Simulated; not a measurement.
# BH3 (singlet): inputs that go wrong at distance B1–H2 = 1.882 Å

2 inputs are run for BH3 (singlet) as typed; the log has to tell whether the result can be used and what must change.

Computed with an electronic-structure code, Gaussian basis. Level: the settings change from run to run.

18 further runs of the same task are left out: 4 for a known fault of the program, 10 that didn't finish, 4 set aside as unsound or not needed.

## 1. What is computed

The geometry derives from a PBE0/def2-TZVP stationary point (not a proven minimum). One bond is set to the value named and the two fragments are kept rigid.

4 atoms, charge 0, spin multiplicity 1.

Atoms are counted from 1 here; the program's logs count them from 0.

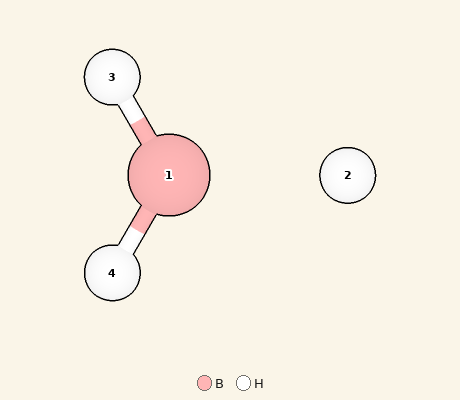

The structure; boron pink, hydrogen white; atoms are numbered from 1 in the order of the file.

As a file:

```
B    -0.0502   -0.0006    0.0000
H     1.8317    0.0223   -0.0004
H    -0.6595    1.0256   -0.0028
H    -0.6342   -1.0414    0.0031
```

## 2. Try 1

Input file in.yaml:

```yaml
crystal:
  periodic: [false, false, false]
  atoms:
    - {symbol: B, position_ang: [-0.050160, -0.000612, 0.000011]}
    - {symbol: H, position_ang: [1.831700, 0.022342, -0.000396]}
    - {symbol: H, position_ang: [-0.659454, 1.025601, -0.002826]}
    - {symbol: H, position_ang: [-0.634241, -1.041380, 0.003106]}
basis:
  gaussian: {orbitals: cc-pVDZ}
correlation: {method: fic_mrcisd_q, electrons: all, active_space: {window: {electrons: 2, orbitals: 2}}}
scf: {lower_state_search: light}
magnetization: {spin_polarized: true, initial_magnetization: 0}
```

Started as:

```
$ dft run in.yaml --threads 1 --pin off --events-out ev --progress --plain --max-ram 2393MiB
```

What it wrote:

```text
Error: invalid value for `correlation.active_space`: it starts from restricted Hartree–Fock orbitals; set hamiltonian.xc: hf without magnetization.spin_polarized
```

Run time: 0.03 s. Hardware: 1 thread of Intel Xeon 6975P-C, shared host.

**Diagnosis.** The run was refused. An active space is asked on unrestricted orbitals. Cure: drop spin_polarized: true.

## 3. Try 2

Input file in.yaml:

```yaml
crystal:
  periodic: [false, false, false]
  atoms:
    - {symbol: B, position_ang: [-0.050160, -0.000612, 0.000011]}
    - {symbol: H, position_ang: [1.831700, 0.022342, -0.000396]}
    - {symbol: H, position_ang: [-0.659454, 1.025601, -0.002826]}
    - {symbol: H, position_ang: [-0.634241, -1.041380, 0.003106]}
basis:
  gaussian: {orbitals: "6-31++G**", point_charges: [{charge: -1.00, position_ang: [5.135, 0.661, 0.535]}]}
magnetization: {spin_polarized: false}
correlation: {method: fic_mrcisd_q, electrons: all}
scf: {omitted_lower_state_checks: [cluster_reference]}
```

Same command.

What it wrote:

```text
Error: this correlation method needs an active space: name one as the reference
```

Wall time 0.03 s (1 thread of Intel Xeon 6975P-C, shared host).

Diagnosis: The run was refused. This method needs an active space and has none. Cure: add an active_space block.

## 4. How the runs ended

```tsv
try	level	ended	cause	time
1	MRCISD+Q(2,2)/cc-pVDZ	refused	an active space is asked on unrestricted orbitals	0.03 s
2	'fic_mrcisd_q'/6-31++G**	refused	this method needs an active space and has none	0.03 s
```

2 refused.
